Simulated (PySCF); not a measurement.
## C$_{4}$H$_{2}$F$_{2}$N$_{2}$: spin–spin coupling calculation

System: C$_{4}$H$_{2}$F$_{2}$N$_{2}$ (2,4-difluoropyrimidine), SMILES Fc1ccnc(F)n1.
Method: PBE0/6-311+G(2d,p) indirect spin-spin coupling, non-relativistic, IEF-PCM chloroform (PySCF 2.14.0).

The geometry comes from this level: GFN2-xTB. It belongs to a series of runs on one base structure; here: solvent chloroform; PBE0/6-311+G(2d,p). Figures and captions count atoms from 1; the log counts them from 0 in places.

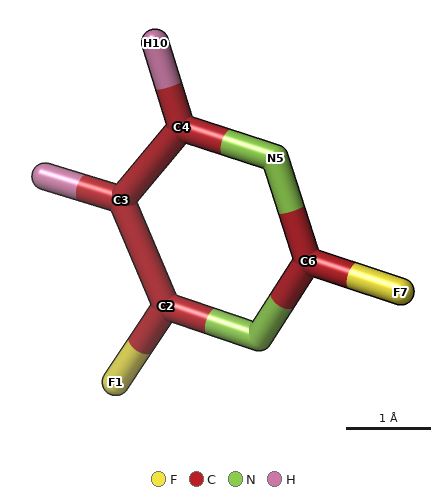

**Figure 1.** The input geometry (stick view, seen at a tilt; atoms are numbered from 1 in the order of the input).

The input
```
{"job": {"kind": "j", "xc": "PBE0", "basis": "6-311+G(2d,p)", "solvent": "chloroform"}, "charge": 0, "multiplicity": 1}
F     -1.357027    -2.129400    -0.210121
C     -0.578420    -1.061930    -0.098095
C     -1.135967     0.211651    -0.084530
C     -0.222813     1.246972     0.037599
N      1.081808     1.034622     0.133129
C      1.470262    -0.217975     0.106387
F      2.766908    -0.437085     0.200346
N      0.712506    -1.290506    -0.004591
H     -2.197734     0.365631    -0.163765
H     -0.530640     2.282673     0.061114
```

The first line tells a small driver script what to run in PySCF; the rest is the geometry in Å.

Run on 1 CPU thread, shared host.

Launch command:
```bash
OMP_NUM_THREADS=1 python <driver script> task.json out
```

Output
```
coarse grid: 9880 points
cycle   1  E = -462.3744357304  dE =  1.729e+00  |g| = 7.447e-01  |ddm| = 3.283e+00
cycle   2  E = -462.2756462190  dE =  9.879e-02  |g| = 1.087e+00  |ddm| = 1.122e+00
cycle   3  E = -462.4749550309  dE = -1.993e-01  |g| = 6.401e-02  |ddm| = 6.282e-01
cycle   4  E = -462.4750995751  dE = -1.445e-04  |g| = 5.737e-02  |ddm| = 7.735e-02
cycle   5  E = -462.4758025483  dE = -7.030e-04  |g| = 8.117e-03  |ddm| = 4.102e-02
cycle   6  E = -462.4758130059  dE = -1.046e-05  |g| = 3.698e-03  |ddm| = 7.462e-03
cycle   7  E = -462.4758158558  dE = -2.850e-06  |g| = 5.227e-04  |ddm| = 2.639e-03
final grid: 100768 points
cycle   8  E = -462.4774013749  dE = -5.566e-05  |g| = 5.880e-03  |ddm| = 7.011e-02
cycle   9  E = -462.4773956126  dE =  5.762e-06  |g| = 8.339e-03  |ddm| = 9.303e-03
cycle  10  E = -462.4774087206  dE = -1.311e-05  |g| = 1.001e-03  |ddm| = 5.073e-03
cycle  11  E = -462.4774088842  dE = -1.636e-07  |g| = 2.302e-04  |ddm| = 8.123e-04
cycle  12  E = -462.4774088916  dE = -7.466e-09  |g| = 1.250e-04  |ddm| = 2.368e-04
cycle  13  E = -462.4774088951  dE = -3.498e-09  |g| = 2.589e-05  |ddm| = 1.079e-04
cycle  14  E = -462.4774088953  dE = -1.426e-10  |g| = 7.119e-06  |ddm| = 2.494e-05
```

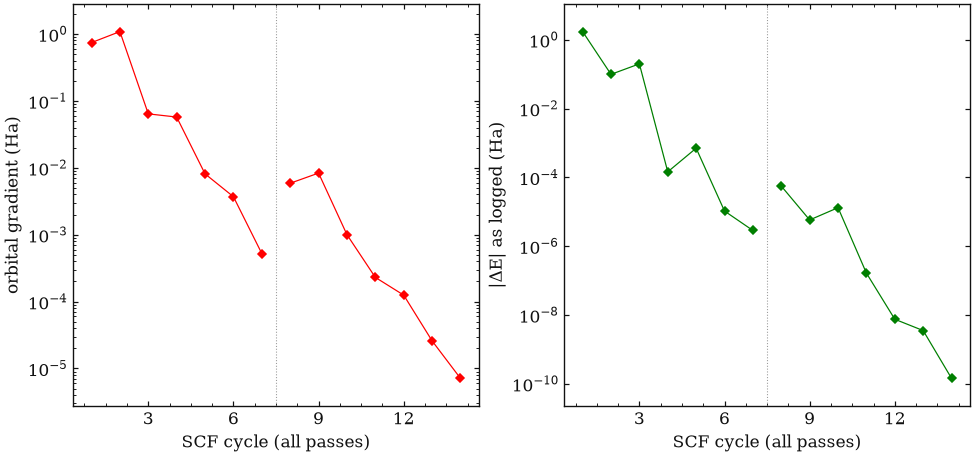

**Figure 2.** Convergence of the self-consistent field: orbital gradient and size of the energy change against the SCF cycle. The dotted line marks the change from a coarse to the final integration grid. The first 7 cycles use a coarse grid, the final grid takes over at cycle 8, and the field converges after 14 cycles in all.

```
converged SCF energy = -462.4774088953

Indirect spin-spin couplings (Hz)
  i      j    bonds     total        FC       PSO       DSO        SD
  0 F    1 C    1   -318.162  -288.913   -30.917     1.031     0.638
  0 F    2 C    2     20.935    33.812   -16.105    -0.120     3.348
  0 F    3 C    3      3.304    -0.437     3.968    -0.350     0.123
  0 F    4 N    4     -6.979    -0.910    -2.234     0.151    -3.985
  0 F    5 C    3     10.823    12.170     0.804    -0.336    -1.815
  0 F    6 F    4     -5.811    -7.708     5.931    -1.196    -2.837
  0 F    7 N    2    -45.344   -55.214    11.614     0.027    -1.772
  0 F    8 H    3     -5.246    -1.037    -3.004    -0.178    -1.027
  0 F    9 H    4     10.327    10.125     1.876    -1.491    -0.183
  1 C    2 C    1     74.257    79.839    -5.934     0.352         -
  1 C    3 C    2      1.331     1.526    -0.253     0.059         -
  1 C    4 N    3     -1.835    -1.309     0.419    -0.008    -0.937
  1 C    5 C    2      5.944     5.949    -0.078     0.072         -
  1 C    6 F    3      8.708     9.946     1.149    -0.363    -2.023
  1 C    7 N    1    -13.749   -17.804     4.906    -0.142    -0.709
  1 C    8 H    2     -3.488    -2.556    -0.804    -0.127         -
  1 C    9 H    3      9.945    10.147     0.203    -0.405         -
  2 C    3 C    1     56.094    62.760    -6.933     0.268         -
  2 C    4 N    2      2.966     2.303     0.158     0.011     0.495
  2 C    5 C    3      7.866     7.719     0.106     0.042         -
  2 C    6 F    4      8.453     3.826    -0.367    -0.364     5.359
  2 C    7 N    2      1.951     1.576    -0.127     0.009     0.492
  2 C    8 H    1    160.059   159.041     0.024     0.993         -
  2 C    9 H    2      7.948     8.994    -0.733    -0.313         -
  3 C    4 N    1     -1.471    -5.996     5.116    -0.104    -0.487
  3 C    5 C    2     -0.440    -0.294    -0.167     0.021         -
  3 C    6 F    3      9.045     9.609     1.420    -0.449    -1.535
  3 C    7 N    3     -1.148    -0.389     0.181     0.006    -0.946
  3 C    8 H    2      1.807     3.089    -0.978    -0.304         -
  3 C    9 H    1    170.822   170.382    -0.526     0.966         -
  4 N    5 C    1     -9.788   -13.653     4.862    -0.147    -0.851
  4 N    6 F    2    -47.275   -55.448    10.764     0.043    -2.635
  4 N    7 N    2     -1.647    -1.420    -0.010    -0.009    -0.207
  4 N    8 H    3     -1.229    -1.407    -0.049     0.214     0.013
  4 N    9 H    2    -10.433   -11.319     0.836     0.099    -0.049
  5 C    6 F    1   -279.480  -248.802   -31.479     1.128    -0.326
  5 C    7 N    1    -13.447   -17.122     4.627    -0.154    -0.798
  5 C    8 H    4     -0.728    -0.747     0.409    -0.390         -
  5 C    9 H    3     15.198    15.317     0.383    -0.502         -
  6 F    7 N    2    -48.700   -56.556    10.321     0.024    -2.488
  6 F    8 H    5      1.764     2.846     0.737    -1.593    -0.226
  6 F    9 H    4      0.875     0.976     1.565    -1.601    -0.065
  7 N    8 H    3     -0.503    -0.530    -0.202     0.220     0.009
  7 N    9 H    4      0.622     0.459    -0.107     0.202     0.067
  8 H    9 H    3      4.610     4.804     0.351    -0.545         -
```

Key numbers

| quantity | value |
| --- | --- |
| outcome | converged |
| total energy | −462.477409 hartree |
| HOMO | −8.42 eV |
| LUMO | −1.58 eV |
| dipole moment | 4.21 D |
| wall time | 31 s |
| peak memory | 0.91 GiB |

Notes

Settings chosen away from the usual ones: solvent chloroform; PBE0/6-311+G(2d,p).

Hardware used: one thread of Intel Xeon 6975P-C. The machine was shared with other jobs.
